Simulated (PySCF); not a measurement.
**NMR shielding calculation of C$_{5}$H$_{10}$OSe**

C$_{5}$H$_{10}$OSe, computed with GIAO PBE0/pcSseg-1 NMR shielding, non-relativistic, gas phase (PySCF 2.14.0).

The geometry comes from this level: GFN2-xTB, NEB image 8 of 0 to 8. It belongs to a series of runs on one base structure; here: NEB image 8 of 0 to 8. Figures and captions count atoms from 1; the log counts them from 0 in places.

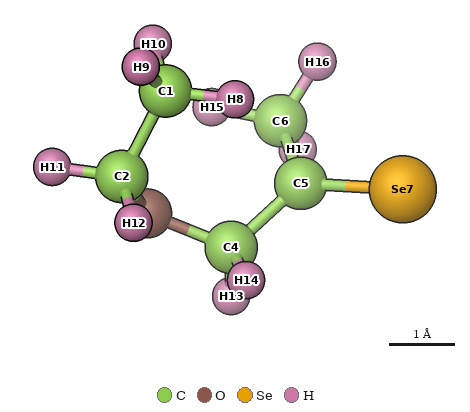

*The structure as given in the input (ball-and-stick view, seen at a tilt; atoms are numbered from 1 in the order of the input).*

Input file
```
{"job": {"kind": "nmr", "xc": "PBE0", "basis": "pcSseg-1", "pop": false}, "charge": 0, "multiplicity": 1}
C      1.720900    -0.220000     0.819500
C      1.438300    -0.631300    -0.622000
O      0.069500    -0.812200    -0.922700
C     -0.681700     0.374400    -0.986900
C     -1.227300     0.850300     0.330700
C     -1.756900    -0.199100     1.235400
Se    -1.328600     2.577300     0.695800
H      1.263000     0.742000     1.044700
H      2.794200    -0.132700     0.965500
H      1.331600    -0.962400     1.512100
H      1.893600    -1.603500    -0.828400
H      1.869200     0.112300    -1.309000
H     -1.543500     0.138800    -1.627900
H     -0.110500     1.176900    -1.473600
H     -1.222900    -1.135900     1.084900
H     -1.708900     0.111400     2.276500
H     -2.807000    -0.374100     0.988700
```

The first line tells a small driver script what to run in PySCF; the rest is the geometry in Å.

Hardware: 1 CPU thread, shared host.

Launched with:
```bash
OMP_NUM_THREADS=1 python <driver script> task.json out
```

What the program printed
```
coarse grid: 63136 points
cycle   1  E = -2672.3165316798  dE = -2.548e-01  |g| = 8.513e-01  |ddm| = 3.728e+00
cycle   2  E = -2672.2430821498  dE =  7.345e-02  |g| = 9.040e-01  |ddm| = 1.282e+00
cycle   3  E = -2672.3754002775  dE = -1.323e-01  |g| = 3.236e-01  |ddm| = 1.024e+00
cycle   4  E = -2672.3943142104  dE = -1.891e-02  |g| = 1.182e-01  |ddm| = 3.492e-01
cycle   5  E = -2672.3974569431  dE = -3.143e-03  |g| = 3.763e-02  |ddm| = 1.570e-01
cycle   6  E = -2672.3978350801  dE = -3.781e-04  |g| = 7.059e-03  |ddm| = 4.404e-02
cycle   7  E = -2672.3978460013  dE = -1.092e-05  |g| = 1.444e-03  |ddm| = 6.127e-03
cycle   8  E = -2672.3978465993  dE = -5.980e-07  |g| = 1.949e-04  |ddm| = 1.946e-03
final grid: 134048 points
cycle   9  E = -2672.3978219839  dE = -7.113e-08  |g| = 2.309e-04  |ddm| = 1.808e-03
cycle  10  E = -2672.3978219657  dE =  1.818e-08  |g| = 3.534e-04  |ddm| = 5.238e-04
cycle  11  E = -2672.3978219948  dE = -2.909e-08  |g| = 8.876e-05  |ddm| = 3.828e-04
cycle  12  E = -2672.3978219969  dE = -2.151e-09  |g| = 1.399e-05  |ddm| = 9.996e-05
cycle  13  E = -2672.3978219970  dE = -4.457e-11  |g| = 4.915e-06  |ddm| = 1.575e-05
```

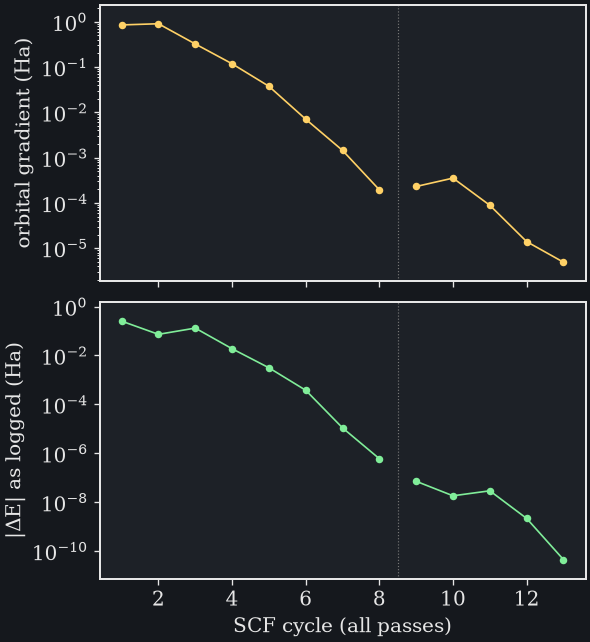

*Convergence of the self-consistent field: orbital gradient and size of the energy change against the SCF cycle. The dotted line marks the change from a coarse to the final integration grid.*

The first 8 cycles use a coarse grid, the final grid takes over at cycle 9, and the field converges after 13 cycles in all.

```
converged SCF energy = -2672.3978219970

GIAO shielding tensors (ppm)
atom      isotropic    diamagn.    paramagn.     s11        s22        s33       span
  0 C      167.253     251.280     -84.027    151.168    167.560    183.031     31.862
  1 C      112.824     243.512    -130.687     81.471     91.410    165.593     84.122
  2 O      255.425     398.043    -142.618    221.048    267.195    278.033     56.985
  3 C       94.700     244.885    -150.185     69.723     90.721    123.655     53.933
  4 C     -131.132     261.987    -393.119   -338.862   -198.433    143.900    482.762
  5 C      145.981     247.615    -101.634    111.934    147.871    178.137     66.203
  6 Se    -565.263    2998.018   -3563.282  -3247.901   -222.125   1774.236   5022.137
  7 H       30.092      32.227      -2.135     24.727     30.464     35.086     10.359
  8 H       31.005      29.043       1.962     27.001     27.669     38.346     11.345
  9 H       30.527      31.363      -0.837     27.164     29.519     34.897      7.734
 10 H       27.451      29.006      -1.554     22.599     26.799     32.956     10.357
 11 H       28.103      30.039      -1.936     23.587     27.849     32.875      9.288
 12 H       26.645      29.432      -2.787     23.503     26.145     30.287      6.784
 13 H       26.990      30.856      -3.866     22.599     26.270     32.101      9.502
 14 H       27.286      30.929      -3.643     23.939     28.063     29.857      5.918
 15 H       28.189      29.280      -1.090     25.077     28.244     31.245      6.168
 16 H       28.785      27.753       1.033     25.410     26.740     34.206      8.797
```

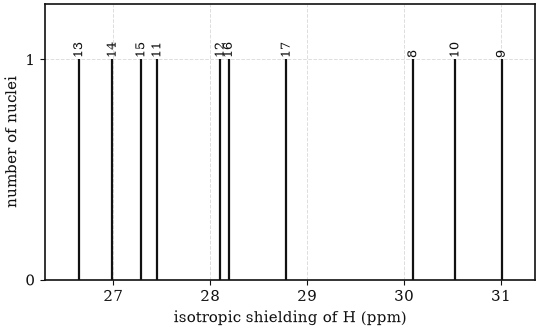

*Isotropic shieldings of the hydrogen nuclei in this fixed geometry, labelled by atom number; shielding grows to the right, so chemical shift grows to the left.*

The least shielded is H13 (26.6 ppm), the most shielded H9 (31.0 ppm).

Summary

```json
{"quantity": "outcome", "value": "converged"}
{"quantity": "total energy", "value": "−2672.397822 hartree"}
{"quantity": "HOMO", "value": "−6.09 eV"}
{"quantity": "LUMO", "value": "−2.32 eV"}
{"quantity": "dipole moment", "value": "1.71 D"}
{"quantity": "isotropic shielding, C", "value": "−131.1 to 167.3 ppm"}
{"quantity": "isotropic shielding, O", "value": "255.4 ppm"}
{"quantity": "isotropic shielding, Se", "value": "−565.3 ppm"}
{"quantity": "isotropic shielding, H", "value": "26.6 to 31.0 ppm"}
{"quantity": "wall time", "value": "97 s"}
{"quantity": "peak memory", "value": "0.96 GiB"}
```

Notes

Spin–orbit coupling is left out, which matters for the heavy atoms.

Hardware used: one thread of Intel Xeon at 2.5 GHz. The machine was shared with other jobs.
